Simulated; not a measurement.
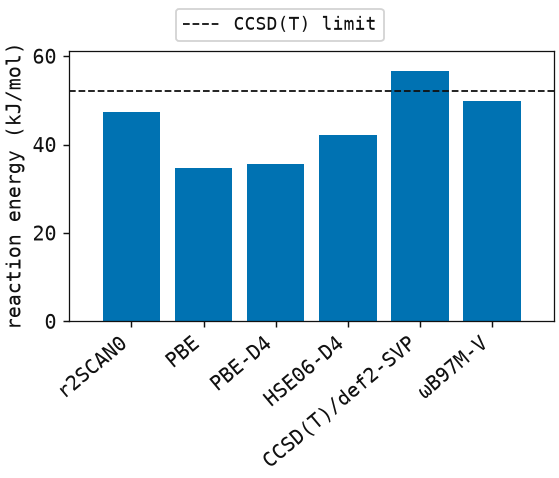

Electronic reaction energy of InCl₂F ([F][In]([Cl])[Cl]) + CH₅FGe (F[CH2][GeH3]) → InGeH₃ClF ([F][In]([Cl])[GeH3]) + CH₂ClF (FCCl) (SMILES in brackets) at several levels (functionals in def2-TZVPP unless a basis is named), isolated molecules at PBE0-D4 triple-zeta geometries, minima by their frequencies, no zero-point or thermal terms. The line is frozen-core CCSD(T) at the basis limit (MP2 extrapolated from triple and quadruple zeta, plus CCSD(T) less MP2 in a smaller set). No dispersion term is added to r2SCAN0 and PBE. The distance of CCSD(T)/def2-SVP to the limit includes basis error. Core potentials past Kr.

> What range do the values span, the line included?

From 34.8 kJ/mol (PBE) to 56.6 kJ/mol (CCSD(T)/def2-SVP).

> What do zero-point energy and temperature add?

Zero-point change 1.2 kJ/mol; at 298.15 K and 1 bar the CCSD(T) limit plus thermal terms gives an enthalpy of reaction of 54.3 and a free energy of 47.8 kJ/mol (harmonic PBE0-D4 modes, ideal gas).

Known limits of this run: no scalar relativity up to krypton; outer-core shells are correlated without core-valence functions, which makes the correlated values less sure; spin-orbit coupling is left out, and with In it can shift these values.
